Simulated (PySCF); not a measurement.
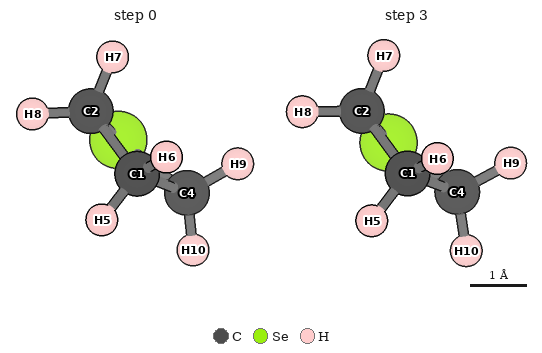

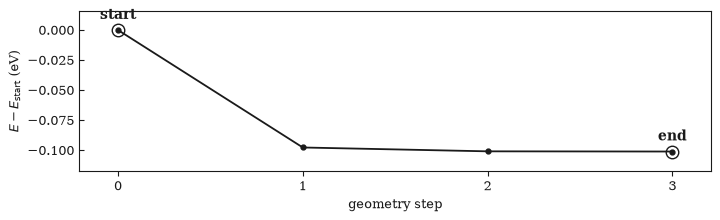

First and last geometry of a relaxation of C₃H₆Se, with the history of the run. A ball-and-stick model, seen from a free direction.

The start comes from GFN2-xTB. Its atoms were then displaced at random by about 0.01 Å.

Method: PBE0-D3(BJ)/def2-SVP geometry optimisation, gas phase in PySCF 2.14.0, density-fitted response routines. 

Question: Read the history and describe the run.

Answer: It converged. After 3 geometry steps the energy has fallen by 0.101 eV. The largest move after the best rigid fit is that of the Se atom, 0.051 Å. Largest moves by element: Se 0.051 Å, H 0.050 Å, C 0.023 Å. Near-neighbour distances that change, for instance: C–H 1.060 → 1.099 Å, C–Se 2.016 → 1.977 Å, C–C 1.520 → 1.534 Å, C–H 1.115 → 1.103 Å. Bond angles that change, for instance: H–C–H 113.5° → 109.4°, H–C–H 111.8° → 109.4°, Se–C–H 108.2° → 110.3°.

| step | E − E(0), eV |
| --- | --- |
| 0 | 0.0000 |
| 1 | -0.0977 |
| 2 | -0.1009 |
| 3 | -0.1011 |

Run time: the PBE0-D3(BJ)/def2-SVP geometry optimisation behind this (10 atoms in its input) took 10 s of wall time on one thread of Intel Xeon 6975P-C, with a peak memory of 0.44 GiB. The host was shared with other jobs.
